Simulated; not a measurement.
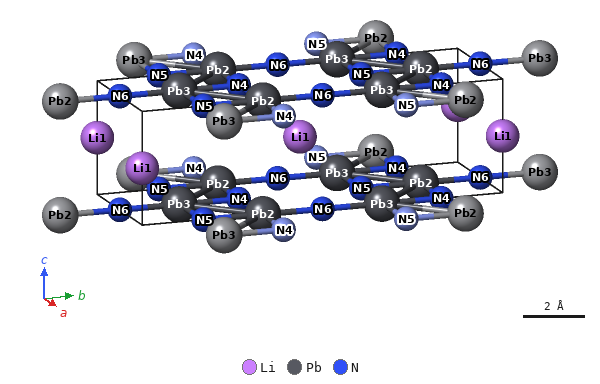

Fig. 1: The structure as given in the input (ball-and-stick view of the cell 2 times as large as that of the calculation, set on its symmetry axes, seen slightly off an axis; neighbours outside the cell are drawn fainter; atoms are numbered from 1 in the order of the input). An atom can appear more than once, as a periodic image.

## Geometry relaxation of LiPb$_{2}$N$_{3}$ (part 1 of 3)

LiPb$_{2}$N$_{3}$ (Cmmm, 6 atoms in the cell), computed with DFT, PBEsol, plane waves, PAW, no spin polarisation.

The structure was built on a prototype by a generator; it need not be a known phase. Figures and captions count atoms from 1; the log counts them from 0 in places.

## Input file
```yaml
crystal:
  lattice:
    - [2.15993421, -6.29325805, 0.0]
    - [2.15993421, 6.29325805, 0.0]
    - [0.0, 0.0, 3.85304954]
  atoms:
    - { symbol: Li, position: [0.0, 0.0, 0.5] }
    - { symbol: Pb, position: [0.66521986, 0.33478014, 0.0] }
    - { symbol: Pb, position: [0.33478014, 0.66521986, 0.0] }
    - { symbol: "N", position: [0.17026452, 0.82973548, 0.0] }
    - { symbol: "N", position: [0.82973548, 0.17026452, 0.0] }
    - { symbol: "N", position: [0.5, 0.5, 0.0] }
kpoints:
  mp_grid: { grid: [6, 6, 6] }
hamiltonian:
  xc: pbesol
scf:
  occupations: { method: fermi_dirac, width: 0.03 }
relax:
  f_tol: 0.01
  cell: {}
  max_steps: 120
```

Machine: 2 threads of Arm Neoverse V1, 24 GiB of memory available, shared host.

Launch command:
```bash
dft run input.yaml --threads 2 --pin off --max-ram 2211MiB --backend cpu --events-out ev --progress --plain --runs-dir out
```

## The program's output
```
Engine: dft, aarch64-unknown-linux-gnu
Pseudopotentials: kind: paw
Pseudopotential: Li, paw, valence charge 3, recommended cutoff 420 eV (normal), Li.paw
Pseudopotential: Pb, paw, valence charge 14, recommended cutoff 420 eV (normal), Pb.paw
Pseudopotential: N, paw, valence charge 5, recommended cutoff 420 eV (normal), N.paw
Functional definition: PBEsol
  exchange = pbesol_x
  correlation = pbesol_c
Crystal: 6 atoms, lattice volume = 104.749 Å³
Basis set: ecut = 420 eV, 2043 PW (Γ), exchange–correlation on 90×90×54 points (8 copies of the dense FFT grid, shifted against one another)
Bands: 29, of which v1, the nominal top of the filled ones, is band 23 counted from 1 (22 counted from 0)
Symmetry: 8 space group operations
Space group: Cmmm (ITA 65), of the structure as read, at distance tolerance 4.7e-5 Å
k-points: 52 of 216
Non-local potential: Li, projectors of the file, l = 0: 3, l = 1: 2, l = 2: 1
Non-local potential: Pb, projectors of the file, l = 0: 2, l = 1: 2, l = 2: 2, l = 3: 2
Non-local potential: N, projectors of the file, l = 0: 2, l = 1: 2, l = 2: 1
PAW form: soft (Blöchl's): semilocal exchange-correlation on the pseudo side does not see the compensation charge
PAW frozen core: Pb, regenerated for the run's functional, and the local potential with it (the file was generated under x = pbe(κ = 0.804, μ = 0.2195149727645171), c = pbe(β = 0.06672455060314922))
PAW frozen core: N, regenerated for the run's functional, and the local potential with it (the file was generated under x = pbe(κ = 0.804, μ = 0.2195149727645171), c = pbe(β = 0.06672455060314922))
PAW one-centre angular grid: Li, 110 points (default); XC on 64 Gauss nodes
PAW one-centre angular grid: Pb, 590 points (default); XC on 64 Gauss nodes
PAW one-centre angular grid: N, 110 points (default); XC on 64 Gauss nodes
Initial density: superposition of atomic densities (neutral atoms: chi_scale 0, normalization atom), corrected by the library's trained network
Initial wavefunctions: pseudopotential atomic-orbital guess
Functional: x = pbesol(κ = 0.804, μ = 0.12345679012345678), c = pbesol(β = 0.046)
SCF iter   1: F=—  HF=-24840.776932 eV  |F-HF|=—  |Δ(HF+E_count)|=         —  Δρ=1.33e-2  dr2=2.10e-1  ethr=1.77e-3  ⟨swp⟩=8.9  Hψ=8614  notcnv=0  defer=4
preconditioner: auto → LDOS  [metal: Δε(μ)=0.035 eV  Ē_g=14.453 eV  σ=0.030 eV  W_gap=0.28  n_scr=26 (ndim 8)  ℏωp=24.1 eV  f_vac=0.014  D(μ)=1.37/eV (n_scr^D=6)  β→1.0]
SCF iter   2: F=—  HF=-24840.741748 eV  |F-HF|=—  |Δ(HF+E_count)|=   3.52e-2  Δρ=7.89e-3  dr2=5.94e-2  ethr=4.56e-4  ⟨swp⟩=3.3  Hψ=3157  notcnv=0  defer=55
preconditioner: auto → Kerker (q_TF=auto, 2.379 Å⁻¹)  [metal: Δε(μ)=0.007 eV  Ē_g=14.495 eV  σ=0.030 eV  W_gap=0.06  n_scr=26 (ndim 8)  ℏωp=24.1 eV  f_vac=0.003  D(μ)=2.42/eV (n_scr^D=14)  β→0.5]
SCF iter   3: F=—  HF=-24840.729170 eV  |F-HF|=—  |Δ(HF+E_count)|=   1.26e-2  Δρ=2.12e-3  dr2=3.52e-3  ethr=1.29e-4  ⟨swp⟩=2.9  Hψ=2406  notcnv=0  defer=55
SCF iter   4: F=—  HF=-24840.728390 eV  |F-HF|=—  |Δ(HF+E_count)|=   7.80e-4  Δρ=6.63e-4  dr2=4.87e-4  ethr=7.65e-6  ⟨swp⟩=2.7  Hψ=2444  notcnv=0  defer=55
SCF iter   5: F=—  HF=-24840.728318 eV  |F-HF|=—  |Δ(HF+E_count)|=   7.24e-5  Δρ=1.54e-4  dr2=5.32e-5  ethr=1.06e-6  ⟨swp⟩=2.9  Hψ=2761  notcnv=0  defer=55
SCF iter   6: F=—  HF=-24840.728341 eV  |F-HF|=—  |Δ(HF+E_count)|=   2.29e-5  Δρ=4.82e-5  dr2=8.67e-6  ethr=1.16e-7  ⟨swp⟩=2.2  Hψ=1908  notcnv=0  defer=55
SCF iter   7: F=—  HF=-24840.728340 eV  |F-HF|=—  |Δ(HF+E_count)|=   5.17e-7  Δρ=1.66e-5  dr2=9.76e-7  ethr=1.89e-8  ⟨swp⟩=2.2  Hψ=2136  notcnv=0  defer=55
SCF iter   8: F=—  HF=-24840.728340 eV  |F-HF|=—  |Δ(HF+E_count)|=   6.15e-8  Δρ=7.50e-6  dr2=2.01e-7  ethr=2.12e-9  ⟨swp⟩=2.2  Hψ=1917  notcnv=0  defer=55
SCF iter   9: F=-24840.728340 eV  HF=-24840.728340 eV  |F-HF|=2.92e-9  |Δ(HF+E_count)|=   1.88e-8  Δρ=2.47e-6  dr2=1.49e-8  ethr=2.17e-10  ⟨swp⟩=5.7  Hψ=5733  notcnv=0
SCF 1 converged in 9 iterations: F = -24840.728340 eV  dr2 = 1.49e-8
  greatest PAW one-centre occupation: 0.999 electrons in one spin orbital (limit 2), on the Li atom at site 0 (counted from 0), in its partial waves of l = 0
relax step   1: F+E_penalty+E_count = -24840.72834022 eV  Δ(F+E_penalty+E_count) = +0.000e0 eV  max|allowed force component| = 2.890e0 eV/Å  Δτ_max = 0.0000 Å  P = +9.277 GPa  Ω = 104.749 Å³  (9 SCF iters, dr2 threshold 1.00e-7 eV, accepted)
Crystal: 6 atoms, lattice volume = 109.861 Å³
Basis set: ecut = 420 eV, 2145 PW (Γ), exchange–correlation on 90×90×54 points (8 copies of the dense FFT grid, shifted against one another)
Initial density: handed on by an earlier stage of this run
Initial wavefunctions: those handed on with the density
iter 1 solved again at ethr=1.45e-3 eV; its pass at ethr=3.10e-3 eV (dr2=6.69e-1 eV) is discarded
SCF iter   1: F=—  HF=-24841.466487 eV  |F-HF|=—  |Δ(HF+E_count)|=         —  Δρ=2.44e-2  dr2=6.81e-1  ethr=1.45e-3  ⟨swp⟩=1.5  Hψ=11335  notcnv=0
preconditioner: auto → Kerker (q_TF=auto, 2.360 Å⁻¹)  [metal: Δε(μ)=0.035 eV  Ē_g=14.137 eV  σ=0.030 eV  W_gap=0.27  n_scr=26 (ndim 8)  ℏωp=23.5 eV  f_vac=0.006  D(μ)=2.30/eV (n_scr^D=14)]
SCF iter   2: F=—  HF=-24841.347641 eV  |F-HF|=—  |Δ(HF+E_count)|=   1.19e-1  Δρ=1.13e-2  dr2=1.63e-1  ethr=1.45e-3  ⟨swp⟩=2.5  Hψ=1938  notcnv=0
SCF iter   3: F=—  HF=-24841.312032 eV  |F-HF|=—  |Δ(HF+E_count)|=   3.56e-2  Δρ=1.98e-3  dr2=1.68e-2  ethr=3.54e-4  ⟨swp⟩=2.9  Hψ=2368  notcnv=0  defer=1
SCF iter   4: F=—  HF=-24841.308933 eV  |F-HF|=—  |Δ(HF+E_count)|=   3.10e-3  Δρ=8.51e-4  dr2=3.15e-3  ethr=3.65e-5  ⟨swp⟩=2.8  Hψ=2407  notcnv=0  defer=13
SCF iter   5: F=—  HF=-24841.308495 eV  |F-HF|=—  |Δ(HF+E_count)|=   4.38e-4  Δρ=4.19e-4  dr2=7.19e-4  ethr=6.85e-6  ⟨swp⟩=2.3  Hψ=2342  notcnv=0  defer=14
SCF iter   6: F=—  HF=-24841.308387 eV  |F-HF|=—  |Δ(HF+E_count)|=   1.08e-4  Δρ=1.43e-4  dr2=6.37e-5  ethr=1.56e-6  ⟨swp⟩=2.3  Hψ=2322  notcnv=0  defer=15
SCF iter   7: F=—  HF=-24841.308409 eV  |F-HF|=—  |Δ(HF+E_count)|=   2.17e-5  Δρ=6.14e-5  dr2=1.07e-5  ethr=1.39e-7  ⟨swp⟩=2.2  Hψ=2342  notcnv=0  defer=15
SCF iter   8: F=—  HF=-24841.308408 eV  |F-HF|=—  |Δ(HF+E_count)|=   9.79e-7  Δρ=2.07e-5  dr2=1.02e-6  ethr=2.32e-8  ⟨swp⟩=2.2  Hψ=2041  notcnv=0  defer=15
SCF iter   9: F=-24841.308408 eV  HF=-24841.308408 eV  |F-HF|=1.15e-8  |Δ(HF+E_count)|=   1.23e-8  Δρ=7.46e-6  dr2=1.23e-7  ethr=1.30e-9  ⟨swp⟩=5.5  Hψ=5771  notcnv=0
SCF 2 converged in 9 iterations: F = -24841.308408 eV  dr2 = 1.23e-7
relax step   2: F+E_penalty+E_count = -24841.30840798 eV  Δ(F+E_penalty+E_count) = -5.801e-1 eV  max|allowed force component| = 6.421e-1 eV/Å  Δτ_max = 0.1198 Å  P = -0.679 GPa  Ω = 109.861 Å³  energy of the carried Pulay correction = -8.605e-3 eV  (9 SCF iters, dr2 threshold 6.00e-7 eV, accepted)
Crystal: 6 atoms, lattice volume = 107.388 Å³
Basis set: ecut = 420 eV, 2105 PW (Γ), exchange–correlation on 90×90×54 points (8 copies of the dense FFT grid, shifted against one another)
iter 1 solved again at ethr=2.33e-5 eV; its pass at ethr=3.10e-3 eV (dr2=1.07e-2 eV) is discarded
SCF iter   1: F=—  HF=-24841.355992 eV  |F-HF|=—  |Δ(HF+E_count)|=         —  Δρ=3.23e-3  dr2=1.07e-2  ethr=2.33e-5  ⟨swp⟩=2.4  Hψ=9927  notcnv=0
preconditioner: auto → Kerker (q_TF=auto, 2.369 Å⁻¹)  [metal: Δε(μ)=0.023 eV  Ē_g=14.131 eV  σ=0.030 eV  W_gap=0.19  n_scr=26 (ndim 8)  ℏωp=23.8 eV  f_vac=0.002  D(μ)=2.85/eV (n_scr^D=18)]
SCF iter   2: F=—  HF=-24841.354189 eV  |F-HF|=—  |Δ(HF+E_count)|=   1.80e-3  Δρ=1.66e-3  dr2=4.24e-3  ethr=2.33e-5  ⟨swp⟩=1.1  Hψ=1511  notcnv=0
SCF iter   3: F=—  HF=-24841.353121 eV  |F-HF|=—  |Δ(HF+E_count)|=   1.07e-3  Δρ=3.49e-4  dr2=9.69e-4  ethr=9.21e-6  ⟨swp⟩=2.1  Hψ=1859  notcnv=0
SCF iter   4: F=—  HF=-24841.352903 eV  |F-HF|=—  |Δ(HF+E_count)|=   2.18e-4  Δρ=1.51e-4  dr2=9.38e-5  ethr=2.11e-6  ⟨swp⟩=2.1  Hψ=1927  notcnv=0
SCF iter   5: F=—  HF=-24841.352924 eV  |F-HF|=—  |Δ(HF+E_count)|=   2.16e-5  Δρ=6.54e-5  dr2=1.17e-5  ethr=2.04e-7  ⟨swp⟩=2.5  Hψ=2511  notcnv=0
SCF iter   6: F=—  HF=-24841.352923 eV  |F-HF|=—  |Δ(HF+E_count)|=   1.40e-6  Δρ=2.43e-5  dr2=1.10e-6  ethr=2.55e-8  ⟨swp⟩=2.6  Hψ=2782  notcnv=0
SCF iter   7: F=-24841.352923 eV  HF=-24841.352923 eV  |F-HF|=7.57e-9  |Δ(HF+E_count)|=   9.96e-8  Δρ=8.83e-6  dr2=1.74e-7  ethr=1.30e-9  ⟨swp⟩=5.4  Hψ=5463  notcnv=0
SCF 3 converged in 7 iterations: F = -24841.352923 eV  dr2 = 1.74e-7
relax step   3: F+E_penalty+E_count = -24841.35292296 eV  Δ(F+E_penalty+E_count) = -4.451e-2 eV  max|allowed force component| = 1.326e-1 eV/Å  Δτ_max = 0.0202 Å  P = +0.192 GPa  Ω = 107.388 Å³  energy of the carried Pulay correction = -4.492e-3 eV  (7 SCF iters, dr2 threshold 6.00e-7 eV, accepted)
Crystal: 6 atoms, lattice volume = 106.869 Å³
Basis set: ecut = 420 eV, 2089 PW (Γ), exchange–correlation on 90×90×54 points (8 copies of the dense FFT grid, shifted against one another)
iter 1 solved again at ethr=4.92e-6 eV; its pass at ethr=3.10e-3 eV (dr2=2.26e-3 eV) is discarded
SCF iter   1: F=—  HF=-24841.370412 eV  |F-HF|=—  |Δ(HF+E_count)|=         —  Δρ=1.61e-3  dr2=2.18e-3  ethr=4.92e-6  ⟨swp⟩=2.6  Hψ=10498  notcnv=0
preconditioner: auto → Kerker (q_TF=auto, 2.371 Å⁻¹)  [metal: Δε(μ)=0.008 eV  Ē_g=14.155 eV  σ=0.030 eV  W_gap=0.07  n_scr=26 (ndim 8)  ℏωp=23.8 eV  f_vac=0.002  D(μ)=2.83/eV (n_scr^D=18)]
SCF iter   2: F=—  HF=-24841.370050 eV  |F-HF|=—  |Δ(HF+E_count)|=   3.62e-4  Δρ=8.17e-4  dr2=7.72e-4  ethr=4.73e-6  ⟨swp⟩=1.4  Hψ=1534  notcnv=0
SCF iter   3: F=—  HF=-24841.369887 eV  |F-HF|=—  |Δ(HF+E_count)|=   1.63e-4  Δρ=1.83e-4  dr2=1.98e-4  ethr=1.68e-6  ⟨swp⟩=2.1  Hψ=2048  notcnv=0
SCF iter   4: F=—  HF=-24841.369889 eV  |F-HF|=—  |Δ(HF+E_count)|=   2.52e-6  Δρ=1.27e-4  dr2=2.96e-5  ethr=4.32e-7  ⟨swp⟩=1.5  Hψ=1582  notcnv=0
SCF iter   5: F=—  HF=-24841.369883 eV  |F-HF|=—  |Δ(HF+E_count)|=   6.37e-6  Δρ=4.05e-5  dr2=2.61e-6  ethr=6.43e-8  ⟨swp⟩=2.2  Hψ=2267  notcnv=0
SCF iter   6: F=-24841.369883 eV  HF=-24841.369883 eV  |F-HF|=4.28e-8  |Δ(HF+E_count)|=   4.28e-8  Δρ=1.26e-5  dr2=3.31e-7  ethr=1.30e-9  ⟨swp⟩=5.8  Hψ=5825  notcnv=0
SCF 4 converged in 6 iterations: F = -24841.369883 eV  dr2 = 3.31e-7
relax step   4: F+E_penalty+E_count = -24841.36988304 eV  Δ(F+E_penalty+E_count) = -1.696e-2 eV  max|allowed force component| = 1.105e-1 eV/Å  Δτ_max = 0.0018 Å  P = +0.332 GPa  Ω = 106.869 Å³  energy of the carried Pulay correction = -3.618e-3 eV  (6 SCF iters, dr2 threshold 6.00e-7 eV, accepted)
Crystal: 6 atoms, lattice volume = 106.802 Å³
Basis set: ecut = 420 eV, 2085 PW (Γ), exchange–correlation on 90×90×54 points (8 copies of the dense FFT grid, shifted against one another)
iter 1 solved again at ethr=1.33e-5 eV; its pass at ethr=3.10e-3 eV (dr2=6.12e-3 eV) is discarded
SCF iter   1: F=—  HF=-24841.386328 eV  |F-HF|=—  |Δ(HF+E_count)|=         —  Δρ=2.95e-3  dr2=5.71e-3  ethr=1.33e-5  ⟨swp⟩=2.5  Hψ=10258  notcnv=0
preconditioner: auto → Kerker (q_TF=auto, 2.371 Å⁻¹)  [metal: Δε(μ)=0.024 eV  Ē_g=14.142 eV  σ=0.030 eV  W_gap=0.20  n_scr=26 (ndim 8)  ℏωp=23.8 eV  f_vac=0.002  D(μ)=2.71/eV (n_scr^D=18)]
SCF iter   2: F=—  HF=-24841.385224 eV  |F-HF|=—  |Δ(HF+E_count)|=   1.10e-3  Δρ=1.44e-3  dr2=1.55e-3  ethr=1.24e-5  ⟨swp⟩=1.4  Hψ=1645  notcnv=0
SCF iter   3: F=—  HF=-24841.384926 eV  |F-HF|=—  |Δ(HF+E_count)|=   2.98e-4  Δρ=2.62e-4  dr2=1.84e-4  ethr=3.37e-6  ⟨swp⟩=2.9  Hψ=2670  notcnv=0
SCF iter   4: F=—  HF=-24841.384911 eV  |F-HF|=—  |Δ(HF+E_count)|=   1.48e-5  Δρ=9.20e-5  dr2=2.40e-5  ethr=4.00e-7  ⟨swp⟩=1.6  Hψ=1651  notcnv=0
SCF iter   5: F=—  HF=-24841.384910 eV  |F-HF|=—  |Δ(HF+E_count)|=   1.20e-6  Δρ=3.48e-5  dr2=5.37e-6  ethr=5.21e-8  ⟨swp⟩=2.1  Hψ=1981  notcnv=0
SCF iter   6: F=—  HF=-24841.384910 eV  |F-HF|=—  |Δ(HF+E_count)|=   5.17e-7  Δρ=1.45e-5  dr2=9.79e-7  ethr=1.17e-8  ⟨swp⟩=2.2  Hψ=2407  notcnv=0
SCF iter   7: F=-24841.384909 eV  HF=-24841.384909 eV  |F-HF|=3.80e-8  |Δ(HF+E_count)|=   1.20e-7  Δρ=6.23e-6  dr2=1.31e-7  ethr=1.30e-9  ⟨swp⟩=5.4  Hψ=5635  notcnv=0
SCF 5 converged in 7 iterations: F = -24841.384909 eV  dr2 = 1.31e-7
relax step   5: F+E_penalty+E_count = -24841.38490941 eV  Δ(F+E_penalty+E_count) = -1.503e-2 eV  max|allowed force component| = 1.740e-1 eV/Å  Δτ_max = 0.0207 Å  P = +0.178 GPa  Ω = 106.802 Å³  energy of the carried Pulay correction = -3.505e-3 eV  (7 SCF iters, dr2 threshold 6.00e-7 eV, accepted)
Crystal: 6 atoms, lattice volume = 106.130 Å³
Basis set: ecut = 420 eV, 2069 PW (Γ), exchange–correlation on 90×90×54 points (8 copies of the dense FFT grid, shifted against one another)
iter 1 solved again at ethr=1.33e-5 eV; its pass at ethr=3.10e-3 eV (dr2=6.14e-3 eV) is discarded
```

Run time: the PBEsol relaxation behind this (6 atoms in its input) needed 65 s (wall time) on 2 threads of Arm Neoverse V1. The machine was shared, and the program was a development build.
